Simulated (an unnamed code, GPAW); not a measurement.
## Geometry or basis: what sets the conductance of C2 in line between two Al chains

How well does C2 in line between two Al chains conduct once its atoms have relaxed, and how much do cheaper levels lose?

Program: GPAW 26.7.0 and the unnamed code. Level of theory: unnamed-code plane waves; relaxation of the junction with the lead ends held; PAW set soft_1, in the first sound run; inputs show where later runs differ. Results are calculated unless marked as measured.

## Step 1: Starting point

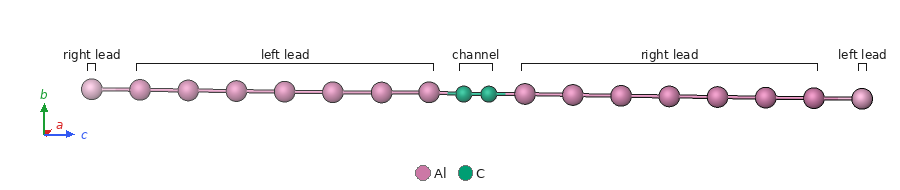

The cell as given, from the side, with the c axis across the page (aluminium pink, carbon teal). Some periodic images of atoms are drawn too.

The cell holds 16 atoms: 14 Al and 2 C. Its edges and angles: a = 9.000 Å, b = 9.000 Å, c = 35.951 Å, α = 90.0°, β = 90.0°, γ = 90.0°. Regions: left lead, 7 atoms (7 Al); channel, 2 atoms (2 C); right lead, 7 atoms (7 Al). Vacuum lies along a and b. The structure is stacked along c, and the current runs across the ab planes.

## Step 2: Relaxation

Transmission follows bond lengths closely, so the atoms between the held lead ends are relaxed first, from a slightly shaken start that lets symmetry break.

File input.yaml:

```yaml
crystal:
  lattice:
    - [9.0, 0.0, 0.0]
    - [0.0, 9.0, 0.0]
    - [0.0, 0.0, 35.9508]
  atoms:
    - { symbol: Al, position: [0.5, 0.5, 0.0333789512] }
    - { symbol: Al, position: [0.5, 0.5, 0.1001368537] }
    - { symbol: Al, position: [0.5, 0.5, 0.1668947562] }
    - { symbol: Al, position: [0.5, 0.5, 0.2336526586] }
    - { symbol: Al, position: [0.5, 0.5, 0.3004105611] }
    - { symbol: Al, position: [0.4980175877, 0.5021026116, 0.3680357773] }
    - { symbol: Al, position: [0.5034364058, 0.506059487, 0.4336049356] }
    - { symbol: C, position: [0.501813924, 0.4987792611, 0.4815652098] }
    - { symbol: C, position: [0.4976538029, 0.5004538745, 0.5164821022] }
    - { symbol: Al, position: [0.4993617633, 0.5037341669, 0.5665496609] }
    - { symbol: Al, position: [0.5019078122, 0.5011504081, 0.6326852734] }
    - { symbol: Al, position: [0.5, 0.5, 0.6995894389] }
    - { symbol: Al, position: [0.5, 0.5, 0.7663473414] }
    - { symbol: Al, position: [0.5, 0.5, 0.8331052438] }
    - { symbol: Al, position: [0.5, 0.5, 0.8998631463] }
    - { symbol: Al, position: [0.5, 0.5, 0.9666210488] }
kpoints:
  mp_grid: { grid: [1, 1, 2] }
hamiltonian:
  xc: pbe
  pseudopotentials: { kind: paw, paw: { folder: soft_1 } }
scf:
  occupations: { method: fermi_dirac, width: 0.1 }
relax:
  f_tol: 0.03
  max_steps: 80
  constraints: [{ sites: [0, 1, 2, 3, 4, 11, 12, 13, 14, 15] }]
```

Launch:

```console
> dft run input.yaml --threads 4 --pin off --max-ram 8192MiB --backend cpu --events-out ev --progress --plain --runs-dir out
```

Numbers of over 12 decimals in the logs are rounded to 6 here.

The log of the run:

```text
Engine: dft, aarch64-unknown-linux-gnu
Pseudopotentials: kind: paw
Pseudopotential: Al, paw, valence charge 3, recommended cutoff 420 eV (normal), soft_1/Al.paw
Pseudopotential: C, paw, valence charge 4, recommended cutoff 420 eV (normal), soft_1/C.paw
Functional definition: PBE
  parameter kappa = 0.804
  parameter beta = 0.066725
  exchange = pbe_x(kappa = kappa, mu = beta*pi^2/3)
  correlation = pbe_c(beta = beta)
Crystal: 16 atoms, lattice volume = 2912.015 Å³
Basis set: ecut = 420 eV, 56869 PW (Γ), exchange–correlation on 128×128×486 points (8 copies of the dense FFT grid, shifted against one another)
Bands: 41, of which v1, the nominal top of the filled ones, is band 25 counted from 1 (24 counted from 0)
Symmetry: 1 space group operations
Space group: P1 (ITA 1), of the structure as read, at distance tolerance 1.4e-4 Å
k-points: 2
Non-local potential: Al, projectors of the file, l = 0: 2, l = 1: 2, l = 2: 1
Non-local potential: C, projectors of the file, l = 0: 2, l = 1: 2, l = 2: 1
PAW form: soft (Blöchl's): semilocal exchange-correlation on the pseudo side does not see the compensation charge
PAW one-centre angular grid: Al, 110 points (default); XC on 64 Gauss nodes
PAW one-centre angular grid: C, 110 points (default); XC on 64 Gauss nodes
Initial density: superposition of atomic densities (neutral atoms: chi_scale 0, normalization atom)
Initial wavefunctions: pseudopotential atomic-orbital guess
Functional: x = pbe(κ = 0.804, μ = 0.219515), c = pbe(β = 0.066725)
SCF iter   1: F=—  HF=-8007.271511 eV  |F-HF|=—  |Δ(HF+E_count)|=         —  Δρ=2.84e-2  dr2=7.48e1  ethr=3.10e-3  ⟨swp⟩=8.5  Hψ=451  notcnv=0
preconditioner: auto → LDOS  [metal: Δε(μ)=0.055 eV  Ē_g=3.515 eV  σ=0.100 eV  W_gap=0.13  n_scr=110 (ndim 8)  ℏωp=3.9 eV  f_vac=0.557  D(μ)=21.50/eV (n_scr^D=84)  β→1.0]
SCF iter   2: F=—  HF=-8007.421916 eV  |F-HF|=—  |Δ(HF+E_count)|=   1.50e-1  Δρ=2.98e-2  dr2=1.65e2  ethr=3.10e-3  ⟨swp⟩=5.0  Hψ=308  notcnv=0
SCF iter   3: F=—  HF=-7998.074845 eV  |F-HF|=—  |Δ(HF+E_count)|=    9.35e0  Δρ=4.50e-3  dr2=1.65e0  ethr=3.10e-3  ⟨swp⟩=3.0  Hψ=258  notcnv=0
SCF iter   4: F=—  HF=-7997.971041 eV  |F-HF|=—  |Δ(HF+E_count)|=   1.04e-1  Δρ=2.11e-3  dr2=2.63e-1  ethr=3.10e-3  ⟨swp⟩=2.0  Hψ=178  notcnv=0
SCF iter   5: F=—  HF=-7997.926484 eV  |F-HF|=—  |Δ(HF+E_count)|=   4.46e-2  Δρ=5.79e-4  dr2=4.02e-2  ethr=5.26e-4  ⟨swp⟩=2.0  Hψ=161  notcnv=0
SCF iter   6: F=—  HF=-7997.926734 eV  |F-HF|=—  |Δ(HF+E_count)|=   2.51e-4  Δρ=2.29e-4  dr2=6.95e-3  ethr=8.04e-5  ⟨swp⟩=1.0  Hψ=98  notcnv=0
SCF iter   7: F=—  HF=-7997.926360 eV  |F-HF|=—  |Δ(HF+E_count)|=   3.74e-4  Δρ=5.86e-5  dr2=3.19e-4  ethr=1.39e-5  ⟨swp⟩=3.0  Hψ=146  notcnv=0
SCF iter   8: F=—  HF=-7997.926395 eV  |F-HF|=—  |Δ(HF+E_count)|=   3.56e-5  Δρ=2.43e-5  dr2=4.87e-5  ethr=6.38e-7  ⟨swp⟩=2.0  Hψ=109  notcnv=0
SCF iter   9: F=-7997.926392 eV  HF=-7997.926396 eV  |F-HF|=4.75e-6  |Δ(HF+E_count)|=   1.02e-6  Δρ=7.93e-6  dr2=7.05e-6  ethr=4.50e-8  ⟨swp⟩=5.0  Hψ=268  notcnv=0
SCF 1 converged in 9 iterations: F = -7997.926392 eV  dr2 = 7.05e-6
  greatest PAW one-centre occupation: 0.707 electrons in one spin orbital (limit 2), on the C atom at site 7 (counted from 0), in its partial waves of l = 0
relax step   1: F+E_penalty+E_count = -7997.92639172 eV  Δ(F+E_penalty+E_count) = +0.000e0 eV  max|allowed force component| = 3.640e0 eV/Å  Δτ_max = 0.0000 Å  (9 SCF iters, dr2 threshold 2.25e-5 eV, accepted)
Initial density: handed on by an earlier stage of this run
Initial wavefunctions: those handed on with the density
iter 1 solved again at ethr=6.81e-4 eV; its pass at ethr=3.10e-3 eV (dr2=3.40e-1 eV) is discarded
SCF iter   1: F=—  HF=-7998.158548 eV  |F-HF|=—  |Δ(HF+E_count)|=         —  Δρ=1.55e-3  dr2=3.39e-1  ethr=6.81e-4  ⟨swp⟩=1.0  Hψ=306  notcnv=0
preconditioner: auto → LDOS  [metal: Δε(μ)=0.116 eV  Ē_g=4.321 eV  σ=0.100 eV  W_gap=0.28  n_scr=110 (ndim 8)  ℏωp=4.7 eV  f_vac=0.607  D(μ)=19.50/eV (n_scr^D=68)  β→1.0]
SCF iter   2: F=—  HF=-7998.126832 eV  |F-HF|=—  |Δ(HF+E_count)|=   3.17e-2  Δρ=8.05e-4  dr2=4.94e-2  ethr=6.78e-4  ⟨swp⟩=2.0  Hψ=155  notcnv=0
SCF iter   3: F=—  HF=-7998.122140 eV  |F-HF|=—  |Δ(HF+E_count)|=   4.69e-3  Δρ=2.03e-4  dr2=3.96e-3  ethr=9.88e-5  ⟨swp⟩=2.0  Hψ=110  notcnv=0
SCF iter   4: F=—  HF=-7998.122041 eV  |F-HF|=—  |Δ(HF+E_count)|=   9.91e-5  Δρ=7.10e-5  dr2=6.19e-4  ethr=7.93e-6  ⟨swp⟩=2.0  Hψ=86  notcnv=0
SCF iter   5: F=-7998.122002 eV  HF=-7998.122035 eV  |F-HF|=3.27e-5  |Δ(HF+E_count)|=   5.90e-6  Δρ=2.82e-5  dr2=5.81e-5  ethr=2.00e-7  ⟨swp⟩=4.0  Hψ=323  notcnv=0
SCF 2 converged in 5 iterations: F = -7998.122002 eV  dr2 = 5.81e-5
  greatest PAW one-centre occupation: 0.702 electrons in one spin orbital (limit 2), on the C atom at site 7 (counted from 0), in its partial waves of l = 0
relax step   2: F+E_penalty+E_count = -7998.12200209 eV  Δ(F+E_penalty+E_count) = -1.956e-1 eV  max|allowed force component| = 1.916e0 eV/Å  Δτ_max = 0.0632 Å  (5 SCF iters, dr2 threshold 1.00e-4 eV, accepted)
iter 1 solved again at ethr=7.54e-4 eV; its pass at ethr=3.10e-3 eV (dr2=3.77e-1 eV) is discarded
SCF iter   1: F=—  HF=-7998.163942 eV  |F-HF|=—  |Δ(HF+E_count)|=         —  Δρ=2.91e-3  dr2=3.79e-1  ethr=7.54e-4  ⟨swp⟩=1.0  Hψ=432  notcnv=0
preconditioner: auto → LDOS  [metal: Δε(μ)=0.099 eV  Ē_g=4.358 eV  σ=0.100 eV  W_gap=0.24  n_scr=110 (ndim 8)  ℏωp=4.7 eV  f_vac=0.607  D(μ)=19.92/eV (n_scr^D=68)  β→1.0]
SCF iter   2: F=—  HF=-7998.126323 eV  |F-HF|=—  |Δ(HF+E_count)|=   3.76e-2  Δρ=1.98e-3  dr2=1.66e-1  ethr=7.54e-4  ⟨swp⟩=2.5  Hψ=190  notcnv=0
SCF iter   3: F=—  HF=-7998.086790 eV  |F-HF|=—  |Δ(HF+E_count)|=   3.95e-2  Δρ=2.44e-4  dr2=4.51e-3  ethr=3.33e-4  ⟨swp⟩=2.0  Hψ=152  notcnv=0
SCF iter   4: F=—  HF=-7998.087083 eV  |F-HF|=—  |Δ(HF+E_count)|=   2.93e-4  Δρ=1.06e-4  dr2=8.93e-4  ethr=9.01e-6  ⟨swp⟩=2.0  Hψ=112  notcnv=0
SCF iter   5: F=—  HF=-7998.087162 eV  |F-HF|=—  |Δ(HF+E_count)|=   7.91e-5  Δρ=4.59e-5  dr2=1.18e-4  ethr=1.79e-6  ⟨swp⟩=2.0  Hψ=132  notcnv=0
SCF iter   6: F=-7998.087160 eV  HF=-7998.087165 eV  |F-HF|=5.00e-6  |Δ(HF+E_count)|=   3.01e-6  Δρ=1.32e-5  dr2=1.32e-5  ethr=2.00e-7  ⟨swp⟩=3.0  Hψ=317  notcnv=0
SCF 3 converged in 6 iterations: F = -7998.087160 eV  dr2 = 1.32e-5
  greatest PAW one-centre occupation: 0.709 electrons in one spin orbital (limit 2), on the C atom at site 8 (counted from 0), in its partial waves of l = 0
relax step   3: F+E_penalty+E_count = -7998.08716046 eV  Δ(F+E_penalty+E_count) = +3.484e-2 eV  max|allowed force component| = 4.739e0 eV/Å  Δτ_max = 0.1727 Å  (6 SCF iters, dr2 threshold 1.00e-4 eV, rejected (line search))
[... from here on, the SCF cycles and remarks between the steps are left out ...]
relax step   4: F+E_penalty+E_count = -7998.19486120 eV  Δ(F+E_penalty+E_count) = -7.286e-2 eV  max|allowed force component| = 2.130e-1 eV/Å  Δτ_max = 0.0842 Å  (8 SCF iters, accepted)
relax step   5: F+E_penalty+E_count = -7998.21938164 eV  Δ(F+E_penalty+E_count) = -2.452e-2 eV  max|allowed force component| = 3.612e-1 eV/Å  Δτ_max = 0.0980 Å  (6 SCF iters, dr2 threshold 2.83e-6 eV, accepted)
relax step   6: F+E_penalty+E_count = -7998.27558525 eV  Δ(F+E_penalty+E_count) = -5.620e-2 eV  max|allowed force component| = 6.203e-1 eV/Å  Δτ_max = 0.1486 Å  (6 SCF iters, dr2 threshold 8.15e-6 eV, accepted)
relax step   7: F+E_penalty+E_count = -7998.38469032 eV  Δ(F+E_penalty+E_count) = -1.091e-1 eV  max|allowed force component| = 7.777e-1 eV/Å  Δτ_max = 0.1998 Å  (5 SCF iters, dr2 threshold 1.00e-4 eV, accepted)
relax step   8: F+E_penalty+E_count = -7998.51547210 eV  Δ(F+E_penalty+E_count) = -1.308e-1 eV  max|allowed force component| = 6.767e-1 eV/Å  Δτ_max = 0.1949 Å  (5 SCF iters, dr2 threshold 1.00e-4 eV, accepted)
relax step   9: F+E_penalty+E_count = -7998.64168305 eV  Δ(F+E_penalty+E_count) = -1.262e-1 eV  max|allowed force component| = 6.641e-1 eV/Å  Δτ_max = 0.1947 Å  (5 SCF iters, dr2 threshold 1.00e-4 eV, accepted)
relax step  10: F+E_penalty+E_count = -7998.72536184 eV  Δ(F+E_penalty+E_count) = -8.368e-2 eV  max|allowed force component| = 1.561e-1 eV/Å  Δτ_max = 0.1929 Å  (6 SCF iters, dr2 threshold 1.00e-4 eV, accepted)
relax step  11: F+E_penalty+E_count = -7998.75703053 eV  Δ(F+E_penalty+E_count) = -3.167e-2 eV  max|allowed force component| = 1.439e-1 eV/Å  Δτ_max = 0.2000 Å  (7 SCF iters, dr2 threshold 1.52e-6 eV, accepted)
relax step  12: F+E_penalty+E_count = -7998.76447905 eV  Δ(F+E_penalty+E_count) = -7.449e-3 eV  max|allowed force component| = 2.437e-2 eV/Å  Δτ_max = 0.1349 Å  (7 SCF iters, dr2 threshold 1.29e-6 eV, accepted)
relax step  13: F+E_penalty+E_count = -7998.76447975 eV  Δ(F+E_penalty+E_count) = -6.984e-7 eV  max|allowed force component| = 2.416e-2 eV/Å  Δτ_max = 0.0000 Å  (4 SCF iters, accepted)
relax step  14: F+E_penalty+E_count = -7998.76552514 eV  Δ(F+E_penalty+E_count) = -1.045e-3 eV  max|allowed force component| = 8.968e-2 eV/Å  Δτ_max = 0.0497 Å  (8 SCF iters, accepted)
relax step  15: F+E_penalty+E_count = -7998.76619608 eV  Δ(F+E_penalty+E_count) = -6.709e-4 eV  max|allowed force component| = 6.926e-3 eV/Å  Δτ_max = 0.0361 Å  (5 SCF iters, dr2 threshold 7.91e-6 eV, accepted)
relax step  16: F+E_penalty+E_count = -7998.76619723 eV  Δ(F+E_penalty+E_count) = -1.150e-6 eV  max|allowed force component| = 7.071e-3 eV/Å  Δτ_max = 0.0000 Å  (4 SCF iters, accepted)
SCF iter   1: F=—  HF=-7998.773782 eV  |F-HF|=—  |Δ(HF+E_count)|=         —  Δρ=9.65e-4  dr2=2.36e-2  ethr=5.04e-4  ⟨swp⟩=3.0  Hψ=212  notcnv=0
preconditioner: auto → LDOS  [metal: Δε(μ)=0.016 eV  Ē_g=4.153 eV  σ=0.100 eV  W_gap=0.04  n_scr=110 (ndim 8)  ℏωp=4.7 eV  f_vac=0.601  D(μ)=19.09/eV (n_scr^D=68)  β→1.0]
SCF iter   2: F=—  HF=-7998.770068 eV  |F-HF|=—  |Δ(HF+E_count)|=   3.71e-3  Δρ=4.95e-4  dr2=1.08e-2  ethr=4.71e-5  ⟨swp⟩=2.0  Hψ=137  notcnv=0
SCF iter   3: F=—  HF=-7998.766431 eV  |F-HF|=—  |Δ(HF+E_count)|=   3.64e-3  Δρ=5.91e-5  dr2=1.43e-4  ethr=2.16e-5  ⟨swp⟩=2.0  Hψ=115  notcnv=0
SCF iter   4: F=—  HF=-7998.766466 eV  |F-HF|=—  |Δ(HF+E_count)|=   3.53e-5  Δρ=2.30e-5  dr2=2.64e-5  ethr=2.85e-7  ⟨swp⟩=2.0  Hψ=142  notcnv=0
SCF iter   5: F=—  HF=-7998.766476 eV  |F-HF|=—  |Δ(HF+E_count)|=   9.75e-6  Δρ=1.12e-5  dr2=5.90e-6  ethr=5.28e-8  ⟨swp⟩=2.5  Hψ=127  notcnv=0
SCF iter   6: F=—  HF=-7998.766476 eV  |F-HF|=—  |Δ(HF+E_count)|=   5.59e-7  Δρ=3.19e-6  dr2=7.46e-7  ethr=1.18e-8  ⟨swp⟩=2.0  Hψ=111  notcnv=0
SCF iter   7: F=-7998.766477 eV  HF=-7998.766477 eV  |F-HF|=1.11e-8  |Δ(HF+E_count)|=   3.36e-7  Δρ=9.44e-7  dr2=7.71e-8  ethr=2.00e-10  ⟨swp⟩=5.0  Hψ=311  notcnv=0
SCF 17 converged in 7 iterations: F = -7998.766477 eV  dr2 = 7.71e-8
relax step  17: F+E_penalty+E_count = -7998.76647669 eV  Δ(F+E_penalty+E_count) = -2.795e-4 eV  max|allowed force component| = 1.208e-2 eV/Å  Δτ_max = 0.0385 Å  (7 SCF iters, accepted)
SCF converged after 7 iterations
Free energy (F): -7998.766477 eV
Harris-Foulkes:  -7998.766477 eV  (|F-HF|=1.11e-8)
Internal energy: -7998.137529 eV  (E = F + TS)
E sigma→0 (E₀):  -7998.452003 eV
Entropy (-TS):   -0.628948 eV (-39.309 meV/atom)
Fermi energy:    -3.031308 eV
--- Per-component energies (eV) ---
  E_band       = -334.485951
  E_kinetic    = 429.233394
  E_local      = -2255.412853  (includes V_loc(G=0)·N_el)
  E_nonlocal   = 201.145685
  E_hartree    = 909.046092
  E_xc         = -576.597280
  E_vxc        = -462.148008  (∫ρ·V_xc dr)
  E_paw        = -6772.465640  (= ΣΔE_a)
  E_vpaw       = -65.394461  (= ΣTr[D̂ρ^β])
  E_aug_tail   = 0.000012  (compensation charges beyond the density's cutoff)
  E_ewald      = 66.913062
  E_smearing   = -0.628948  (= −TS)
  E_closure    = 0.000000  (closes the sum)
  Σ components = -7998.766477   (vs F -7998.766477, Δ=0.00e0)
--- Forces (eV/Å), atoms counted from 1 ---
  atom   1  Al    -0.01130982     0.00191312    -0.02532697
  atom   2  Al    -0.00817273    -0.01424037    -0.02828845
  atom   3  Al     0.05677118     0.05687361    -0.02317861
  atom   4  Al    -0.11178823    -0.10787366    -0.35073325
  atom   5  Al     0.07580097     0.06411775     1.09125177
  atom   6  Al     0.00193317    -0.00202181    -0.00282870
  atom   7  Al     0.00018586     0.00429445     0.00038409
  atom   8  C      0.00085082    -0.00261345    -0.00962886
  atom   9  C     -0.00182078    -0.00400155     0.01207931
  atom  10  Al     0.00052348     0.00092814    -0.00243710
  atom  11  Al    -0.00136359     0.00348938     0.00244514
  atom  12  Al    -0.06144958     0.07567762    -1.09310576
  atom  13  Al     0.08690156    -0.12793914     0.35195812
  atom  14  Al    -0.04350443     0.06767137     0.02344666
  atom  15  Al     0.00492996    -0.01591875     0.02844312
  atom  16  Al     0.01148863    -0.00032334     0.02547418
  max |Σ_I F_I| component: 4.53e-5 eV/Å
--- Relaxed structure (17 steps of the walk, 16 accepted, 0 SCFs on fresh bases) ---
  F+E_penalty+E_count = -7998.76647669 eV   max|allowed force component| = 1.208e-2 eV/Å
  atoms:
    - { symbol: Al, position: [0.5, 0.5, 0.033379] }
    - { symbol: Al, position: [0.5, 0.5, 0.100137] }
    - { symbol: Al, position: [0.5, 0.5, 0.166895] }
    - { symbol: Al, position: [0.5, 0.5, 0.2336526586] }
    - { symbol: Al, position: [0.5, 0.5, 0.3004105611] }
    - { symbol: Al, position: [0.411270, 0.410682, 0.365498] }
    - { symbol: Al, position: [0.518232, 0.507110, 0.429211] }
    - { symbol: C, position: [0.495585, 0.483718, 0.482657] }
    - { symbol: C, position: [0.500380, 0.483265, 0.517404] }
    - { symbol: Al, position: [0.482972, 0.510450, 0.570869] }
    - { symbol: Al, position: [0.568528, 0.393972, 0.634529] }
    - { symbol: Al, position: [0.5, 0.5, 0.699589] }
    - { symbol: Al, position: [0.5, 0.5, 0.766347] }
    - { symbol: Al, position: [0.5, 0.5, 0.833105] }
    - { symbol: Al, position: [0.5, 0.5, 0.899863] }
    - { symbol: Al, position: [0.5, 0.5, 0.966621] }
```

Elapsed: 63 s, on 4 threads of Arm Neoverse V2, shared host; peak memory 2.3 GiB.

Step by step:

| step | energy less that of the first step (eV) | largest force component (eV/Å) |
| --- | --- | --- |
| 1 | 0.0000 | 3.6398 |
| 2 | -0.1956 | 1.9155 |
| 3 | -0.1608 | 4.7393 |
| 4 | -0.2685 | 0.2130 |
| 5 | -0.2930 | 0.3612 |
| 6 | -0.3492 | 0.6203 |
| 7 | -0.4583 | 0.7777 |
| 8 | -0.5891 | 0.6767 |
| 9 | -0.7153 | 0.6641 |
| 10 | -0.7990 | 0.1561 |
| 11 | -0.8306 | 0.1439 |
| 12 | -0.8381 | 0.0244 |
| 13 | -0.8381 | 0.0242 |
| 14 | -0.8391 | 0.0897 |
| 15 | -0.8398 | 0.0069 |
| 16 | -0.8398 | 0.0071 |
| 17 | -0.8401 | 0.0121 |

Relaxation step 3 was tried and not accepted.

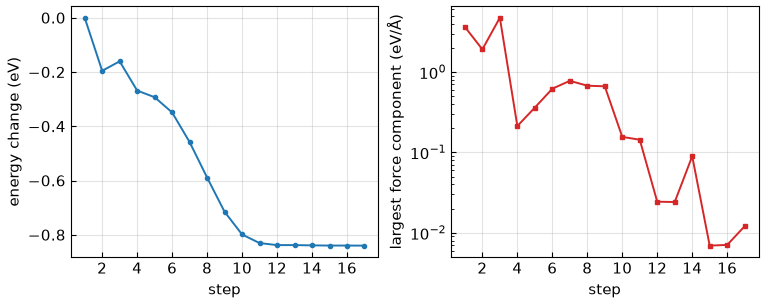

Energy and largest force along the relaxation.

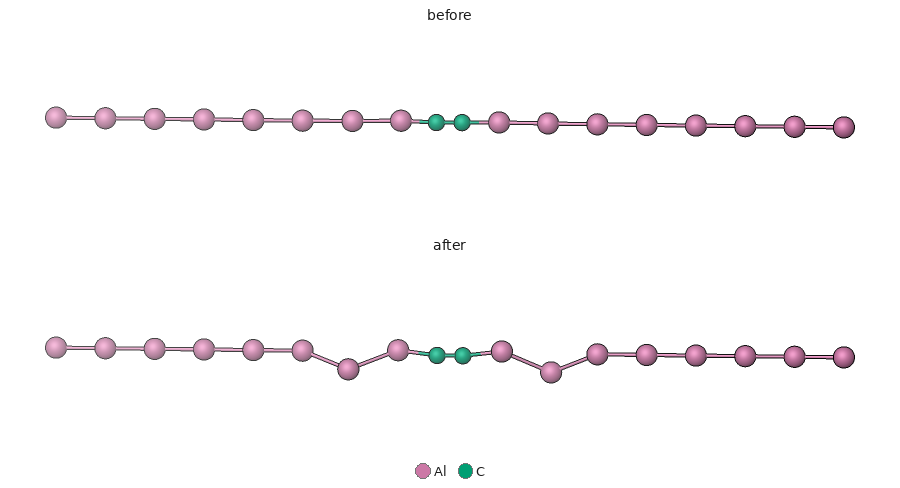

Before and after, at one scale.

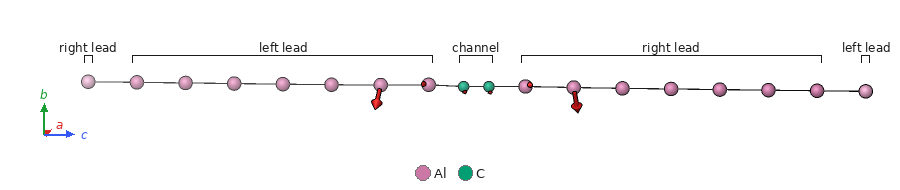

Displacements in the relaxation, exaggerated; the longest in the cell stands for 1.14 Å. Some periodic images of atoms are drawn too.

The atoms that moved most (Å):

| atom | dx | dy | dz | length |
| --- | --- | --- | --- | --- |
| Al6 | -0.781 | -0.823 | -0.091 | 1.138 |
| Al11 | 0.600 | -0.965 | 0.066 | 1.138 |
| Al10 | -0.148 | 0.060 | 0.155 | 0.223 |
| Al7 | 0.133 | 0.009 | -0.158 | 0.207 |
| C9 | 0.025 | -0.155 | 0.033 | 0.160 |
| C8 | -0.056 | -0.136 | 0.039 | 0.152 |

The relaxed structure:

```cif
data_structure
_symmetry_space_group_name_H-M 'P 1'
_symmetry_Int_Tables_number 1
_cell_length_a 9.0000
_cell_length_b 9.0000
_cell_length_c 35.9508
_cell_angle_alpha 90.000
_cell_angle_beta 90.000
_cell_angle_gamma 90.000
_cell_volume 2912.01
loop_
_atom_site_label
_atom_site_type_symbol
_atom_site_fract_x
_atom_site_fract_y
_atom_site_fract_z
_atom_site_occupancy
Al1 Al 0.50000 0.50000 0.03338 1
Al2 Al 0.50000 0.50000 0.10014 1
Al3 Al 0.50000 0.50000 0.16689 1
Al4 Al 0.50000 0.50000 0.23365 1
Al5 Al 0.50000 0.50000 0.30041 1
Al6 Al 0.41127 0.41068 0.36550 1
Al7 Al 0.51823 0.50711 0.42921 1
C8 C 0.49559 0.48372 0.48266 1
C9 C 0.50038 0.48326 0.51740 1
Al10 Al 0.48297 0.51045 0.57087 1
Al11 Al 0.56853 0.39397 0.63453 1
Al12 Al 0.50000 0.50000 0.69959 1
Al13 Al 0.50000 0.50000 0.76635 1
Al14 Al 0.50000 0.50000 0.83311 1
Al15 Al 0.50000 0.50000 0.89986 1
Al16 Al 0.50000 0.50000 0.96662 1
```

Numbers from this step:

* free energy: -7998.7665 eV
* smearing term TS: 0.6289 eV
* symmetry operations: 1

The relaxation lowered the energy of the cell by 0.840 eV.

(Continued in part 2 of 4.)

[Logs are printed without paths, hosts, clocks, repeated set-up lines and the standing remarks that a program may print on its own settings, such as how far it seeks lower states.]

[Hosts, paths, dates, database ids (printed as entryN), source tags and the programs' standing remarks are cut or masked in the printed files.]
